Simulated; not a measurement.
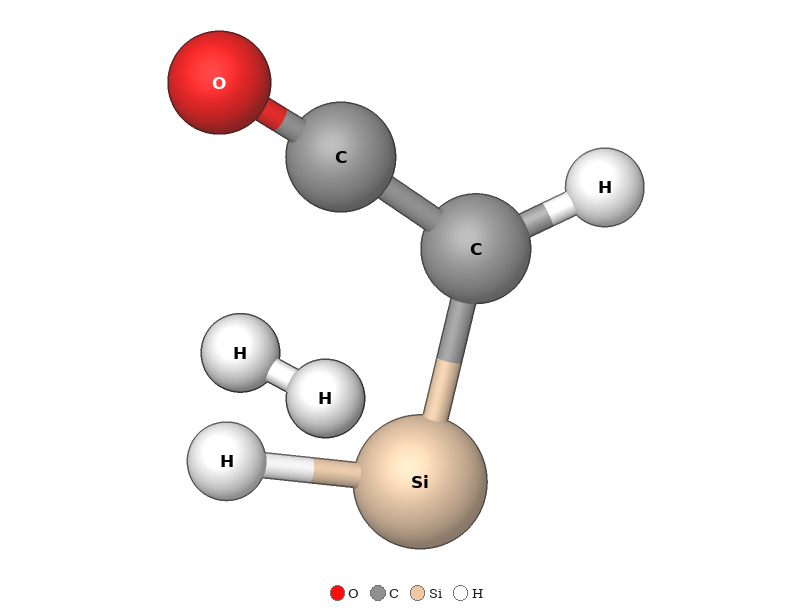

The geometry was computed by an optimisation with PBE0-D4/def2-TZVP. No frequency run is at hand to confirm it as a minimum. Properties computed with RKS PBE0-D4/def2-TZVP.

What is the dispersion correction?

−12.4 kJ/mol.

Give the dipole moment at this level.

1.14 D.

Time and hardware: the PBE0-D4/def2-TZVP run behind this (8 atoms in its input) took 2.5 min of wall time on 2 threads of Arm Neoverse V1. The host was shared, so the time is rough. The program was a development build.
